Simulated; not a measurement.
Run report: GdBr$_{3}$, single-point calculation

The run: single-point calculation of GdBr$_{3}$ (4 atoms in the cell). Method and program: DFT PBE, scalar-relativistic, plane waves, PAW, spin-polarised.

The structure was built on a prototype by a generator; it need not be a known phase. It belongs to a series of runs on one base structure; here: atom 4 (Br) moved 0.05 A along y. Figures and captions count atoms from 1; the log counts them from 0 in places.

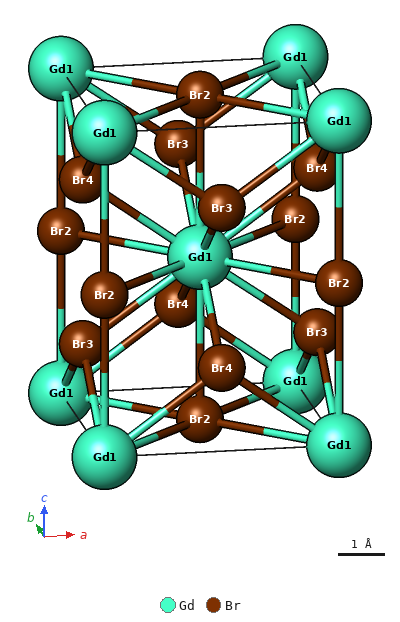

The input geometry (ball-and-stick view of the cell 2 times as large as that of the calculation, set on its symmetry axes, seen slightly off an axis; atoms are numbered from 1 in the order of the input). An atom can appear more than once, as a periodic image.

Input:
```yaml
crystal:
  lattice:
    - [0.0, 3.7286349176, 3.7286349176]
    - [3.7286349176, 0.0, 3.7286349176]
    - [3.7286349176, 3.7286349176, 0.0]
  atoms:
    - { symbol: Gd, position: [0.0, 0.0, 0.0], spin: 7.54 }
    - { symbol: Br, position: [0.5, 0.5, 0.5] }
    - { symbol: Br, position: [0.25, 0.25, 0.25] }
    - { symbol: Br, position: [0.7567048667, 0.7432951333, 0.7567048667] }
basis:
  ecutwfc: 420
  ecutrho_ratio: 4
kpoints:
  mp_grid: { grid: [10, 10, 10] }
hamiltonian:
  xc: pbe
scf:
  occupations: { method: gaussian, width: 0.05 }
  lower_state_search: "off"
output:
  forces: true
  stress: true
  eigenvalues: true
  populations: true
  write_density: true
  write_potential: true
  elf: true
  volumetric_format: npy
magnetization:
  spin_polarized: true
checkpoint:
  read: start.run
  write: ck
  compress: false
  write_wavefunctions: false
  write_every: 100000
```

Machine: 2 threads of Arm Neoverse V1, 24 GiB of memory available, shared host.

Command:
```bash
dft run input.yaml --threads 2 --pin off --max-ram 2662MiB --backend cpu --events-out ev --progress --plain --runs-dir out
```

What the program printed:
```
Warning: checkpoint.read: the run can stay near the saved state's solution: 1 site(s) moved relative to the saved geometry (max |Δs| = 6.705e-3 fractional); the SCF starts from the saved state under `checkpoint.density_extrapolation: transplant`, in force with no word given. A run without `checkpoint.read` takes nothing of the state. A lower free energy from it at the same positions (and U, V and field ramp, if any), with starting moments typed, shows a solution that this start missed, and an equal or higher one rules none out (checkpoint.read, Limitations, in the input reference)
Gd: projections on atomic orbitals take those of the free atom [Kr 4d10] 4f7 5s2 5p6 5d1 6s2, of charge +0.00 (hamiltonian.pseudopotentials.projection_atoms); the dataset's partial waves leave at most 2.5e-4 of an orbital's norm unspanned inside its sphere
Engine: dft, aarch64-unknown-linux-gnu
Pseudopotentials: kind: paw
Pseudopotential: Gd, paw, valence charge 18, recommended cutoff 420 eV (normal), Gd.paw
Pseudopotential: Br, paw, valence charge 7, recommended cutoff 420 eV (normal), Br.paw
Functional definition: PBE
  parameter kappa = 0.804
  parameter beta = 0.06672455060314922
  exchange = pbe_x(kappa = kappa, mu = beta*pi^2/3)
  correlation = pbe_c(beta = beta)
Crystal: 4 atoms, lattice volume = 103.676 Å³
Basis set: ecut = 420 eV, 2085 PW (Γ), exchange–correlation on 72×72×72 points (8 copies of the dense FFT grid, shifted against one another)
Bands: 28, of which v1, the nominal top of the filled ones, is band 20 counted from 1 (19 counted from 0)
Symmetry: 4 space group operations
Space group: Imm2 (ITA 44), of the structure as read, at distance tolerance 4.7e-5 Å
Magnetic group: BNS 44.229 (UNI 327), of the structure as read, at distance tolerance 4.7e-5 Å
k-points: 171 of 1000 (time reversal used)
Non-local potential: Gd, projectors of the file, l = 0: 3, l = 1: 2, l = 2: 2, l = 3: 3
Non-local potential: Br, projectors of the file, l = 0: 2, l = 1: 2, l = 2: 2
PAW form: soft (Blöchl's): semilocal exchange-correlation on the pseudo side does not see the compensation charge
PAW one-centre angular grid: Gd, 590 points (default); XC on 64 Gauss nodes
PAW one-centre angular grid: Br, 110 points (default); XC on 64 Gauss nodes
Initial density: read from a saved state, or passed on in memory by an earlier SCF of this step, an earlier step, the calling program or the single point that the run made first, carried with its atoms to this geometry
Starting moments: Σ|m| = 7.54 μB on 1 of 4 sites; this step starts from the density that it was given
Initial wavefunctions: pseudopotential atomic-orbital guess
Functional: x = pbe(κ = 0.804, μ = 0.2195149727645171), c = pbe(β = 0.06672455060314922)
iter 1 solved again at ethr=2.23e-6 eV; its pass at ethr=3.10e-3 eV (dr2=8.68e-4 eV) is discarded
SCF iter   1: F=—  HF=-17687.089640 eV  |F-HF|=—  |Δ(HF+E_count)|=         —  Δρ=6.02e-4 (↑6.02e-4 ↓5.64e-4)  dr2=8.66e-4  dr2_m=7.53e-6  M=7.000 μB ∫|m|=7.003 μB  β_m=0.30  ethr=2.23e-6  ⟨swp⟩=3.4  Hψ=68815  notcnv=0
preconditioner: auto → none  [insulator: Δε(μ)=0.365 eV  Ē_g=8.812 eV  σ=0.050 eV  W_gap=1.00  n_scr=14 (ndim 8)  ℏωp=21.3 eV  f_vac=0.000  D(μ)=0.00/eV (n_scr^D=0)  ε∞_Penn≈6.8]
SCF iter   2: F=—  HF=-17687.089635 eV  |F-HF|=—  |Δ(HF+E_count)|=   4.88e-6  Δρ=4.09e-4 (↑4.09e-4 ↓3.94e-4)  dr2=3.95e-4  dr2_m=5.86e-6  M=7.000 μB ∫|m|=7.003 μB  β_m=0.54  ethr=2.22e-6  ⟨swp⟩=1.0  Hψ=9584  notcnv=0
SCF iter   3: F=—  HF=-17687.090105 eV  |F-HF|=—  |Δ(HF+E_count)|=   4.70e-4  Δρ=1.48e-3 (↑2.07e-4 ↓1.48e-3)  dr2=4.13e-3  dr2_m=4.06e-4  M=7.000 μB ∫|m|=7.002 μB  β_m=0.33  ethr=1.01e-6  ⟨swp⟩=2.0  Hψ=17284  notcnv=0  recentre
SCF iter   4: F=—  HF=-17687.089685 eV  |F-HF|=—  |Δ(HF+E_count)|=   4.21e-4  Δρ=9.18e-5 (↑5.45e-5 ↓9.18e-5)  dr2=1.90e-5  dr2_m=1.25e-6  M=7.000 μB ∫|m|=7.003 μB  β_m=0.39  ethr=1.01e-6  ⟨swp⟩=2.0  Hψ=16577  notcnv=0
SCF iter   5: F=—  HF=-17687.089685 eV  |F-HF|=—  |Δ(HF+E_count)|=   2.08e-8  Δρ=1.90e-5 (↑1.48e-5 ↓1.90e-5)  dr2=5.84e-7  dr2_m=4.78e-8  M=7.000 μB ∫|m|=7.003 μB  β_m=0.56  ethr=4.87e-8  ⟨swp⟩=2.5  Hψ=13823  notcnv=0
SCF iter   6: F=-17687.089685 eV  HF=-17687.089685 eV  |F-HF|=3.37e-9  |Δ(HF+E_count)|=   1.14e-7  Δρ=3.54e-6 (↑3.54e-6 ↓3.45e-6)  dr2=2.53e-8  dr2_m=3.71e-9  M=7.000 μB ∫|m|=7.003 μB  ethr=2.56e-10  ⟨swp⟩=12.1  Hψ=74178  notcnv=0
SCF 1 converged in 6 iterations: F = -17687.089685 eV  dr2 = 2.53e-8
  greatest PAW one-centre occupation: 0.998 electrons in one spin orbital (limit 2), on the Gd atom at site 0 (counted from 0), in its partial waves of l = 0
```

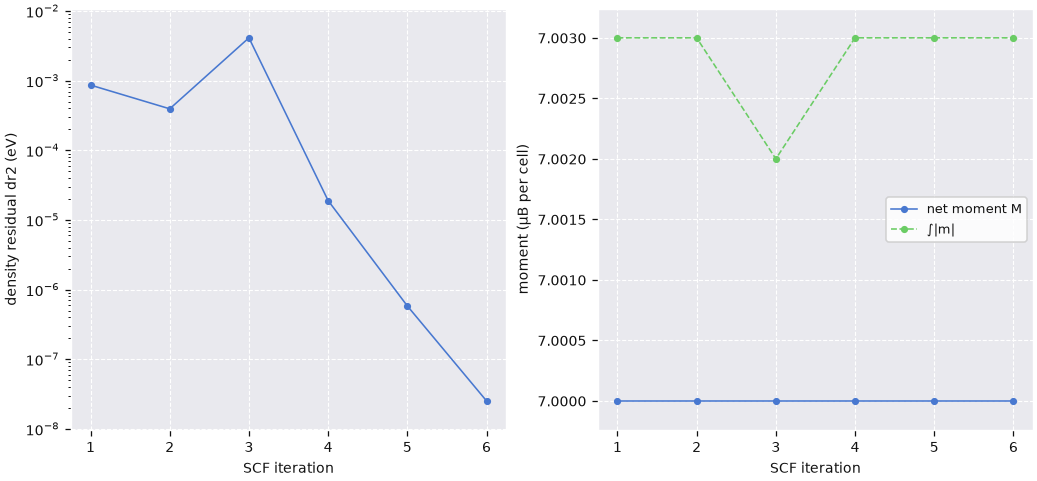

Convergence of the self-consistent field: density residual dr2 and magnetic moment against the SCF iteration. The residual comes down, with one marked jump up, by a factor of about 10, at step 3. The net moment stays at 7.0 μB per cell.

```
SCF converged after 6 iterations
Magnetization: 7.0000 μB (23.0000 up, 16.0000 down)
Absolute magnetization: 7.0024 μB (∫|ρ↑−ρ↓|, with the PAW one-centre terms)
Spin contamination: 0.0114 ħ² per cell (⟨S²⟩ above its minimum at these occupations)
Per-site moments (μB) at R_I (Å): [(6.853925716088972, 1.3202002416371585), (0.05730953066293745, 1.3202002416371588), (0.012138270532441712, 1.33200068103271), (0.01218490748098744, 1.3202002416371585)]
Free energy (F): -17687.089685 eV
Harris-Foulkes:  -17687.089685 eV  (|F-HF|=3.37e-9)
Internal energy: -17687.089685 eV  (E = F + TS)
E sigma→0 (E₀):  -17687.089685 eV
Fermi energy:    7.904024 eV
--- Per-component energies (eV) ---
  E_band       = -76.575251
  E_kinetic    = 794.726648
  E_local      = -2880.299361  (includes V_loc(G=0)·N_el)
  E_nonlocal   = 509.112076
  E_hartree    = 1101.915294
  E_xc         = -1023.926149
  E_vxc        = -560.173410  (∫ρ·V_xc dr)
  E_paw        = -13193.647568  (= ΣΔE_a)
  E_vpaw       = -143.774541  (= ΣTr[D̂ρ^β])
  E_aug_tail   = -0.000000  (compensation charges beyond the density's cutoff)
  E_ewald      = -2994.970624
  E_smearing   = -0.000000  (= −TS)
  E_closure    = 0.000000  (closes the sum)
  Σ components = -17687.089685   (vs F -17687.089685, Δ=0.00e0)
--- Forces (eV/Å), atoms counted from 1 ---
  atom   1  Gd     0.00000000     0.02597406    -0.00000000
  atom   2  Br     0.00000000     0.12083039    -0.00000000
  atom   3  Br     0.00000000     0.05548460     0.00000000
  atom   4  Br    -0.00000000    -0.20242342    -0.00000000
  max |Σ_I F_I| component: 1.34e-4 eV/Å
--- Stress (GPa, compression-positive) ---
       -0.041397      -0.000000      -0.381685
        0.000000      -0.041677      -0.000000
       -0.381685      -0.000000      -0.041397
  P = ⅓ Tr σ = -0.0415 GPa (-0.415 kbar)
--- Band table (eV; the first three rows and the last of 342) ---
  k-point 0 ↑: bands = ["-37.7783", "-15.1155", "-15.1142", "-15.1129", "-7.5190", "-6.3195", "-5.1569", "2.9713", "2.9717", "2.9718", "2.9884", "2.9885", "2.9888", "3.0582", "3.8996", "3.9154", "3.9343", "4.9170", "4.9770", "5.0307", "6.9255", "7.0087", "7.0969", "9.4500", "9.4542", "10.6752", "12.1217", "12.1630"]
  k-point 1 ↑: bands = ["-37.7783", "-15.1174", "-15.1147", "-15.1131", "-7.4782", "-6.3397", "-5.1910", "2.9731", "2.9733", "2.9773", "2.9864", "2.9869", "2.9885", "3.0488", "3.8583", "3.8979", "3.9107", "4.9509", "5.0108", "5.2022", "6.7901", "6.9220", "7.0375", "9.5956", "9.5976", "11.0063", "12.0665", "12.1171"]
  k-point 2 ↑: bands = ["-37.7782", "-15.1229", "-15.1154", "-15.1137", "-7.3623", "-6.3970", "-5.2842", "2.9759", "2.9764", "2.9833", "2.9834", "2.9886", "2.9911", "3.0273", "3.8334", "3.8676", "3.8816", "4.9640", "4.9797", "5.4842", "6.5711", "6.9154", "7.0181", "9.9731", "9.9749", "11.3953", "11.9927", "12.0255"]
  k-point 170 ↓: bands = ["-34.7399", "-12.9447", "-12.9094", "-12.9057", "-6.7089", "-6.5737", "-5.7692", "3.3333", "3.3711", "3.7794", "5.7881", "5.8485", "6.1561", "6.2797", "7.5249", "7.5904", "8.1330", "8.1471", "8.1839", "8.1858", "8.2338", "8.2965", "8.3103", "10.4536", "10.9649", "10.9813", "11.7945", "11.9078"]
--- Löwdin populations: 4 sites ---
  site symbol       q [e]    m [muB]
     0     Gd     17.1495     6.9068
     1     Br      7.3704     0.0606
     2     Br      7.1643     0.0145
     3     Br      7.1639     0.0148
  spilling = 0.003895 (of n_electrons = 39.000000)
```

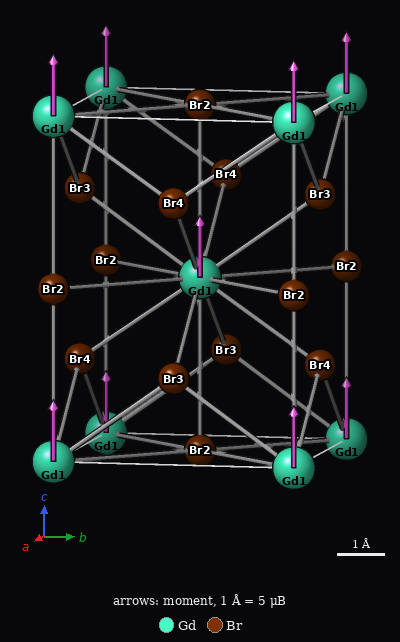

Magnetic moments of the sites as pink arrows (ball-and-stick view of the cell 2 times as large as that of the calculation, set on its symmetry axes, seen slightly off an axis; atoms are numbered from 1 in the order of the input); small moments hardly show. The run is collinear, so the axis drawn is arbitrary. Site moments: Gd1 (6.85 μB); Br2 (0.06 μB). They are counted near the atoms and needn't add up to the moment of the cell.

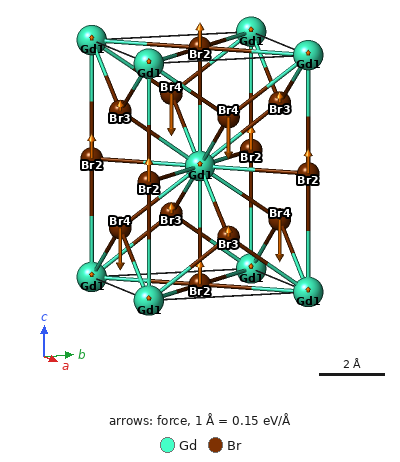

Forces on the atoms as orange arrows (ball-and-stick view of the cell 2 times as large as that of the calculation, set on its symmetry axes, seen slightly off an axis; atoms are numbered from 1 in the order of the input). The largest act on Br4 (0.20 eV/Å); Br2 (0.12 eV/Å). The geometry is not a stationary point of this energy.

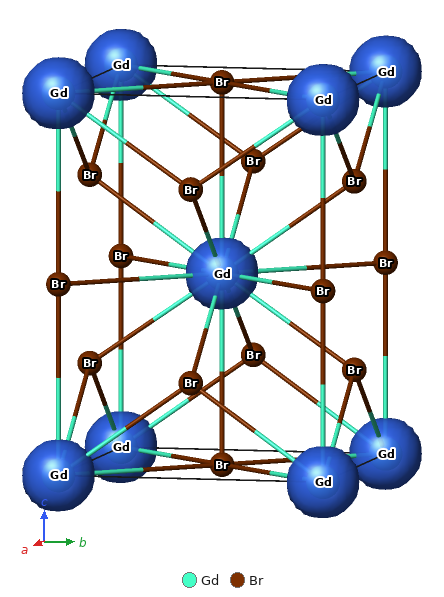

Isosurface of the spin density at +1 e/Å³ (blue), seen slightly off an axis. Sticks mark near contacts. The outline is the cell set on symmetry axes. The cell of the calculation (4 atoms) carries 7.0 μB net. The fields are those of the smooth PAW valence density.

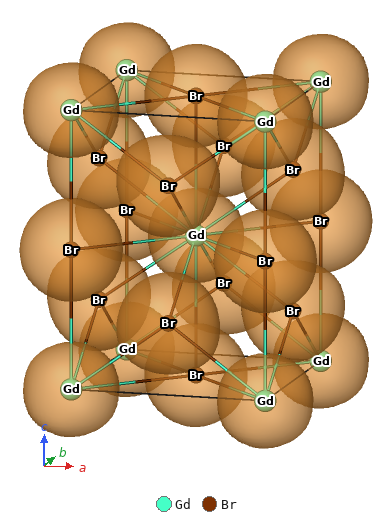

Isosurface of the valence electron density at 0.2 e/Å³ (orange), seen slightly off an axis. Sticks mark near contacts. The outline is the cell set on symmetry axes. At this value the density breaks into separate islands; it holds about 85 % of the electrons treated as valence (semicore included). It is pinched off along the Gd–Br (3.20 Å) and Gd–Br (3.26 Å) contacts. On the grid the lowest density along these lines, outside the cores, is 0.15 e/Å³ (Gd–Br, 3.20 Å) and 0.13 e/Å³ (Gd–Br, 3.26 Å).

Key numbers:

| quantity | value |
| --- | --- |
| outcome | converged |
| space group (tolerance 0.01 Å) | Imm2 (44) |
| electrons treated | 39 |
| free energy | −17687.0897 eV |
| Fermi energy | 7.904 eV |
| gap on the k-point mesh | 0.37 eV |
| net moment of the cell | 7.00 μB |
| integrated absolute moment | 7.00 μB |
| pressure | −0.04 GPa |
| largest force (length of the vector) | 0.202 eV/Å |
| wall time | 67 s (CPU time 2.2 min) |
| peak memory | 0.88 GiB |
